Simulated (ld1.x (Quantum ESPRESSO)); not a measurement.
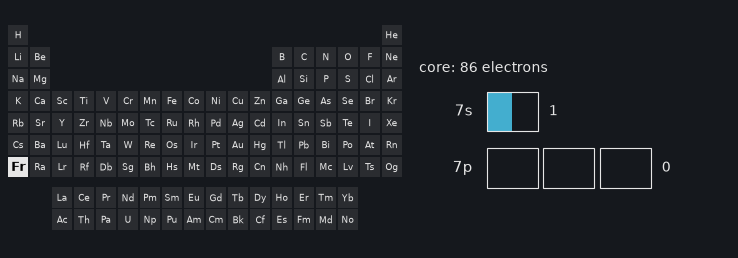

Figure 1. Left, the place of francium in the periodic table; right, the valence shells of the reference configuration: a box for each of the 2l + 1 orbitals, shaded by the share of the shell that is filled, with the electron count at the right.

Pseudopotential generation, with input and output: Fr

- system: francium (Fr, Z = 87), core [Rn], reference valence 7s1 7p0, valence charge 1.
- method: ultrasoft potential, PBE, scalar-relativistic, made with ld1.x (Quantum ESPRESSO) 7.5

### The input
```
 &input
   title='Fr', zed=87., rel=1, dft='PBE', iswitch=3,
   config='[Rn] 6d-2 7s1 7p0',
   nld=3, rlderiv=5.05, eminld=-2.0, emaxld=5.0, deld=0.02
 /
 &inputp
   pseudotype=3, tm=.true., lloc=-1, rcloc=4.10,
   nlcc=.false.,
   file_pseudopw='Fr.UPF', file_wfcaegen='ae.wfc', file_wfcncgen='nc.wfc', file_beta='beta', file_chi='chi', file_wfcusgen='us.wfc'
 /
6
7S  1  0   1.00   0.00  3.40  4.30  0.0
7S  1  0   0.00   2.20  3.40  4.30  0.0
7P  2  1   0.00   0.00  4.05  4.65  0.0
7P  2  1   0.00   0.65  4.05  4.65  0.0
6D  3  2  -2.00   0.30  3.15  4.10  0.0
6D  3  2  -2.00   2.05  3.15  4.10  0.0
 &test
   configts(1)='7s1 7p0'
 /
```

Hardware: 1 CPU thread, shared host.

Command:
```bash
ld1.x < Fr.in > Fr.out
```

### Output
```
     Program LD1 v.7.5
     --------------------------- All-electron run ----------------------------

     Fr
     scalar relativistic calculation

     atomic number is 87.00
     dft =PBE   lsd =0 sic =0 latt =0  beta=0.20 tr2=1.0E-14
     Exchange-correlation= PBE
                           (   1   4   3   4   0   0   0)
     mesh =1287 r(mesh) = 100.39294 a.u. xmin = -7.00 dx = 0.01250
     1 Ry =  13.60569312 eV, c = 137.03599908

     n l     nl                  e(Ry)          e(Ha)          e(eV)
     1 0     1S 1( 2.00)     -7454.2557     -3727.1278   -101420.3152
     2 0     2S 1( 2.00)     -1363.6448      -681.8224    -18553.3321
     2 1     2P 1( 6.00)     -1152.1225      -576.0612    -15675.4247
     3 0     3S 1( 2.00)      -336.3703      -168.1851     -4576.5508
     3 1     3P 1( 6.00)      -276.7859      -138.3930     -3765.8646
     4 0     4S 1( 2.00)       -81.3830       -40.6915     -1107.2723
     4 1     4P 1( 6.00)       -61.8903       -30.9452      -842.0611
     3 2     3D 1(10.00)      -220.7715      -110.3858     -3003.7498
     5 0     5S 1( 2.00)       -16.3009        -8.1504      -221.7846
     5 1     5P 1( 6.00)       -10.5502        -5.2751      -143.5433
     4 2     4D 1(10.00)       -40.8189       -20.4095      -555.3701
     6 0     6S 1( 2.00)        -2.0914        -1.0457       -28.4553
     5 2     5D 1(10.00)        -4.2350        -2.1175       -57.6198
     4 3     4F 1(14.00)       -17.9464        -8.9732      -244.1736
     6 1     6P 1( 6.00)        -0.8972        -0.4486       -12.2075
     7 0     7S 1( 1.00)        -0.1594        -0.0797        -2.1693
     7 1     7P 1( 0.00)        -0.0445        -0.0223        -0.6055

     final scf error:  1.7E-15 reached in  26 iterations

     Etot =  -48517.208602 Ry,  -24258.604301 Ha, -660110.251428 eV

     Ekin =   55907.774861 Ry,   27953.887430 Ha,  760664.027947 eV
     Encl = -121919.753412 Ry,  -60959.876706 Ha,-1658802.750553 eV
     Eh   =   18350.519882 Ry,    9175.259941 Ha,  249671.542162 eV
     Exc  =    -855.749933 Ry,    -427.874967 Ha,  -11643.070984 eV

     normalization and overlap integrals

     s(1S/1S) =  1.000000  <r> =   0.0148  <r2> =    0.0003  r(max) =   0.0090
     s(2S/2S) =  1.000000  <r> =   0.0622  <r2> =    0.0046  r(max) =   0.0528
     s(2P/2P) =  1.000000  <r> =   0.0572  <r2> =    0.0040  r(max) =   0.0443
     s(3S/3S) =  1.000000  <r> =   0.1604  <r2> =    0.0295  r(max) =   0.1491
     s(3P/3P) =  1.000000  <r> =   0.1635  <r2> =    0.0310  r(max) =   0.1491
     s(4S/4S) =  1.000000  <r> =   0.3501  <r2> =    0.1382  r(max) =   0.3317
     s(4P/4P) =  1.000000  <r> =   0.3751  <r2> =    0.1597  r(max) =   0.3531
     s(3D/3D) =  1.000000  <r> =   0.1484  <r2> =    0.0258  r(max) =   0.1220
     s(5S/5S) =  1.000000  <r> =   0.7497  <r2> =    0.6284  r(max) =   0.7023
     s(5P/5P) =  1.000000  <r> =   0.8475  <r2> =    0.8070  r(max) =   0.7859
     s(4D/4D) =  1.000000  <r> =   0.3914  <r2> =    0.1764  r(max) =   0.3576
     s(6S/6S) =  1.000000  <r> =   1.7622  <r2> =    3.4830  r(max) =   1.5826
     s(5D/5D) =  1.000000  <r> =   1.0341  <r2> =    1.2213  r(max) =   0.9018
     s(4F/4F) =  1.000000  <r> =   0.3972  <r2> =    0.1863  r(max) =   0.3156
     s(6P/6P) =  1.000000  <r> =   2.2592  <r2> =    5.7989  r(max) =   1.9330
     s(7S/7S) =  1.000000  <r> =   5.5138  <r2> =   34.7146  r(max) =   4.5795
     s(7P/7P) =  1.000000  <r> =   8.5605  <r2> =   84.0923  r(max) =   7.0048

     ------------------------ End of All-electron run ------------------------

     --------------------- Generating US pseudopotential ---------------------

      Generating local potential from pseudized AE potential:
      Matching radius rcloc =   4.1000

      Local pseudo, rcloc= 4.092 Estimated cut-off energy=     1.47 Ry

      Wfc   7S  rcut= 3.435  Using Troullier-Martins method
      Wfc-us  7S rcutus= 4.302  Estimated cut-off energy=     6.61 Ry

      Wfc   7S  rcut= 3.435  Using Troullier-Martins method
      Wfc-us  7S rcutus= 4.302  Estimated cut-off energy=     6.30 Ry

      Wfc   7P  rcut= 4.092  Using Troullier-Martins method
      Wfc-us  7P rcutus= 4.637  Estimated cut-off energy=     7.75 Ry

      Wfc   7P  rcut= 4.092  Using Troullier-Martins method
      Wfc-us  7P rcutus= 4.637  Estimated cut-off energy=     4.05 Ry

      Wfc   6D  rcut= 3.187  Using Troullier-Martins method
      Wfc-us  6D rcutus= 4.092  Estimated cut-off energy=     7.56 Ry

      Wfc   6D  rcut= 3.187  Using Troullier-Martins method
      Wfc-us  6D rcutus= 4.092  Estimated cut-off energy=     6.84 Ry

       Warning: n=1, l=0 expected 0 nodes, found 1
       Setting wfc to zero for this iteration
       (This warning will only be printed once per wavefunction)

       Zero norm: self consistency problem; state:  1 (l=  0, j=0.0)

     ------------------- End of pseudopotential generation -------------------

     --------------------------- All-electron run ----------------------------

     Fr
     scalar relativistic calculation

     atomic number is 87.00
     dft =PBE   lsd =0 sic =0 latt =0  beta=0.20 tr2=1.0E-14
     Exchange-correlation= PBE
                           (   1   4   3   4   0   0   0)
     mesh =1287 r(mesh) = 100.39294 a.u. xmin = -7.00 dx = 0.01250
     1 Ry =  13.60569312 eV, c = 137.03599908

     n l     nl                  e(Ry)          e(Ha)          e(eV)
     1 0     1S 1( 2.00)     -7454.2557     -3727.1278   -101420.3152
     2 0     2S 1( 2.00)     -1363.6448      -681.8224    -18553.3321
     2 1     2P 1( 6.00)     -1152.1225      -576.0612    -15675.4247
     3 0     3S 1( 2.00)      -336.3703      -168.1851     -4576.5508
     3 1     3P 1( 6.00)      -276.7859      -138.3930     -3765.8646
     4 0     4S 1( 2.00)       -81.3830       -40.6915     -1107.2723
     4 1     4P 1( 6.00)       -61.8903       -30.9452      -842.0611
     3 2     3D 1(10.00)      -220.7715      -110.3858     -3003.7498
     5 0     5S 1( 2.00)       -16.3009        -8.1504      -221.7846
     5 1     5P 1( 6.00)       -10.5502        -5.2751      -143.5433
     4 2     4D 1(10.00)       -40.8189       -20.4095      -555.3701
     6 0     6S 1( 2.00)        -2.0914        -1.0457       -28.4553
     5 2     5D 1(10.00)        -4.2350        -2.1175       -57.6198
     4 3     4F 1(14.00)       -17.9464        -8.9732      -244.1736
     6 1     6P 1( 6.00)        -0.8972        -0.4486       -12.2075
     7 0     7S 1( 1.00)        -0.1594        -0.0797        -2.1693
     7 1     7P 1( 0.00)        -0.0445        -0.0223        -0.6055

     final scf error:  1.7E-15 reached in  26 iterations

     Etot =  -48517.208602 Ry,  -24258.604301 Ha, -660110.251428 eV

     Ekin =   55907.774861 Ry,   27953.887430 Ha,  760664.027947 eV
     Encl = -121919.753412 Ry,  -60959.876706 Ha,-1658802.750553 eV
     Eh   =   18350.519882 Ry,    9175.259941 Ha,  249671.542162 eV
     Exc  =    -855.749933 Ry,    -427.874967 Ha,  -11643.070984 eV

     normalization and overlap integrals

     s(1S/1S) =  1.000000  <r> =   0.0148  <r2> =    0.0003  r(max) =   0.0090
     s(2S/2S) =  1.000000  <r> =   0.0622  <r2> =    0.0046  r(max) =   0.0528
     s(2P/2P) =  1.000000  <r> =   0.0572  <r2> =    0.0040  r(max) =   0.0443
     s(3S/3S) =  1.000000  <r> =   0.1604  <r2> =    0.0295  r(max) =   0.1491
     s(3P/3P) =  1.000000  <r> =   0.1635  <r2> =    0.0310  r(max) =   0.1491
     s(4S/4S) =  1.000000  <r> =   0.3501  <r2> =    0.1382  r(max) =   0.3317
     s(4P/4P) =  1.000000  <r> =   0.3751  <r2> =    0.1597  r(max) =   0.3531
     s(3D/3D) =  1.000000  <r> =   0.1484  <r2> =    0.0258  r(max) =   0.1220
     s(5S/5S) =  1.000000  <r> =   0.7497  <r2> =    0.6284  r(max) =   0.7023
     s(5P/5P) =  1.000000  <r> =   0.8475  <r2> =    0.8070  r(max) =   0.7859
     s(4D/4D) =  1.000000  <r> =   0.3914  <r2> =    0.1764  r(max) =   0.3576
     s(6S/6S) =  1.000000  <r> =   1.7622  <r2> =    3.4830  r(max) =   1.5826
     s(5D/5D) =  1.000000  <r> =   1.0341  <r2> =    1.2213  r(max) =   0.9018
     s(4F/4F) =  1.000000  <r> =   0.3972  <r2> =    0.1863  r(max) =   0.3156
     s(6P/6P) =  1.000000  <r> =   2.2592  <r2> =    5.7989  r(max) =   1.9330
     s(7S/7S) =  1.000000  <r> =   5.5138  <r2> =   34.7146  r(max) =   4.5795
     s(7P/7P) =  1.000000  <r> =   8.5605  <r2> =   84.0923  r(max) =   7.0048

     ------------------------ End of All-electron run ------------------------

     Computing logarithmic derivative in   5.02971
       Zero norm: self consistency problem; state:  1 (l=  0, j=0.0)
       Zero norm: self consistency problem; state:  1 (l=  0, j=0.0)
       Zero norm: self consistency problem; state:  1 (l=  0, j=0.0)

 %%%%%%%%%%%%%%%%%%%%%%%%%%%%%%%%%%%%%%%%%%%%%%%%%%%%%%%%%%%%%%%%%%%%%%%%%%%%%%
     Error in routine run_pseudo (1):
     Errors in PS-KS equation
 %%%%%%%%%%%%%%%%%%%%%%%%%%%%%%%%%%%%%%%%%%%%%%%%%%%%%%%%%%%%%%%%%%%%%%%%%%%%%%

     stopping ...
```

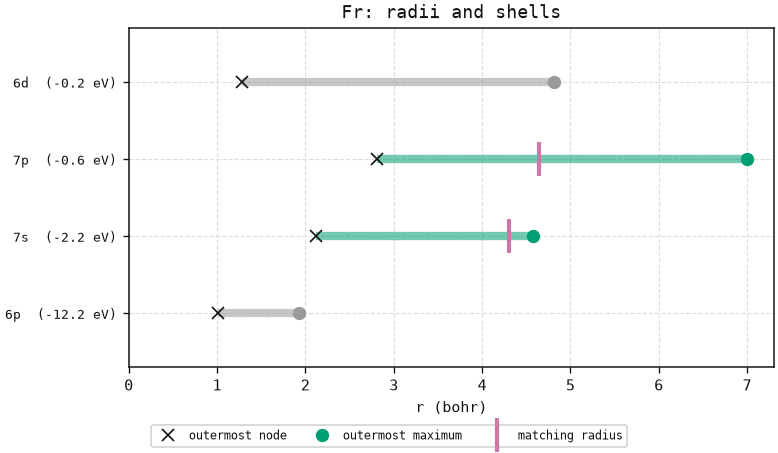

Figure 2. Outer shells of the all-electron reference atom: each bar runs from the outermost node (or the nucleus) to the outermost maximum of u(r); the tick is the radius chosen for the pseudo-wave. Shells without a tick have no pseudo-wave of their own. Levels, nodes and maxima are from ld1.x, scalar-relativistic.

- Radii against the shells: 7s: 4.30 bohr, between node and maximum; 7p: 4.65 bohr, between node and maximum.

### Outcome

- outcome: ended with an error
- wall time: 0.54 s

### Diagnosis

The generator stopped with the message “run_pseudo: Errors in PS-KS equation”. In words: the pseudo-atom solver did not find the valence states with the expected number of nodes, which is the usual sign of a ghost state.
